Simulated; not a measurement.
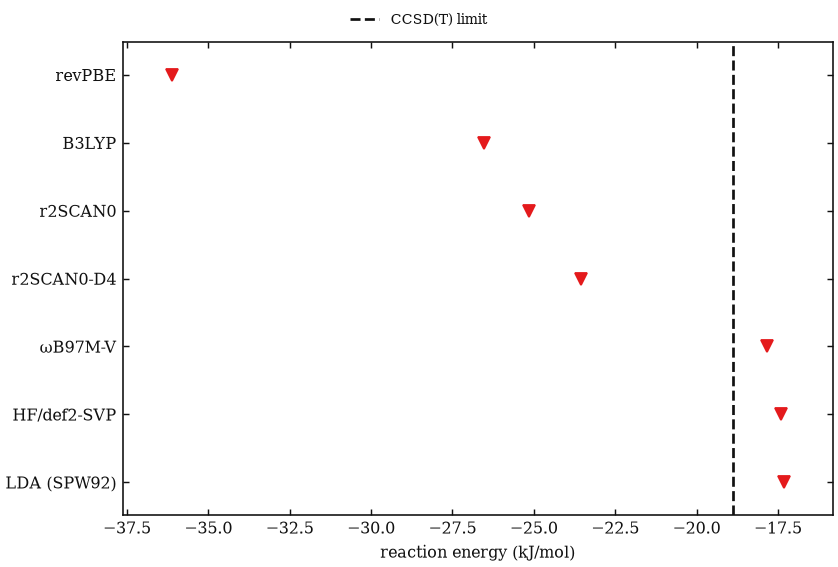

Electronic reaction energy of C₂H₈NP (CN(C)P) + H₂S (S) → PH₃S (PS) + C₂H₇N (CNC) (SMILES in brackets) at several levels (functionals in def2-TZVPP unless a basis is named), isolated molecules at PBE0-D4 triple-zeta geometries, minima by their frequencies, no zero-point or thermal terms. The line is frozen-core CCSD(T) at the basis limit (MP2 extrapolated from triple and quadruple zeta, plus CCSD(T) less MP2 in a smaller set). No dispersion term is added to revPBE, B3LYP and r2SCAN0. The distance of HF/def2-SVP to the limit includes basis error.

Question: What range do the values span, the line included?

Answer: From −36.1 kJ/mol (revPBE) to −17.3 kJ/mol (LDA (SPW92)).

Question: Which level comes closest to the line (CCSD(T) limit), and which misses most?

Answer: Closest ωB97M-V (−17.8 kJ/mol), against −18.9 kJ/mol; farthest revPBE (−36.1 kJ/mol).
